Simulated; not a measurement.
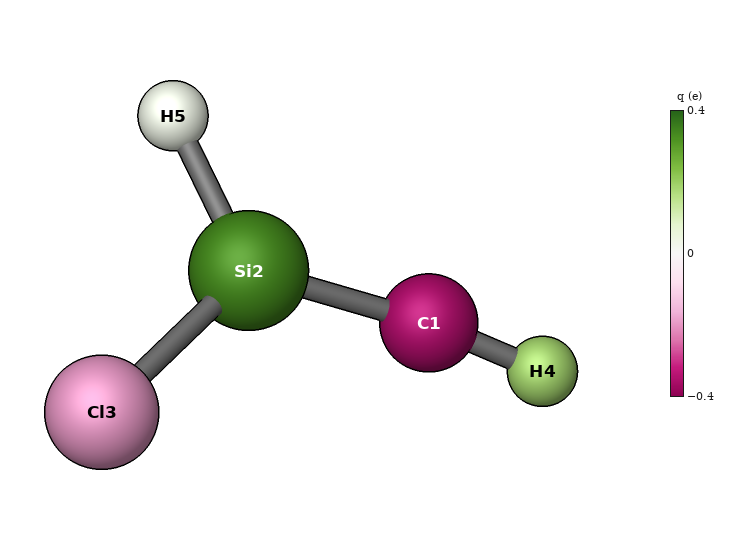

Atoms are coloured by their Mulliken charges. The species is neutral and a spin doublet. Computed geometry: PBE0-D4/def2-TZVP optimisation. No frequency run is at hand to confirm it as a minimum. Level of theory: UKS PBE0-D4/def2-TZVP.

Which atom carries the highest charge (most positive or least negative)?

Si2 (0.33 e).

And the lowest?

C1 (−0.35 e).

List the Mulliken charges.

```csv
atom,value (e)
C1,−0.35
Si2,0.33
Cl3,−0.20
H4,0.19
H5,0.03
```

Mulliken values depend strongly on the basis set and can even reverse the polarity of a bond.

Cost: the PBE0-D4/def2-TZVP run behind this (5 atoms in its input) needed 2.7 min (wall time) on 2 threads of Arm Neoverse V1. The host was shared, and the program was a development build.
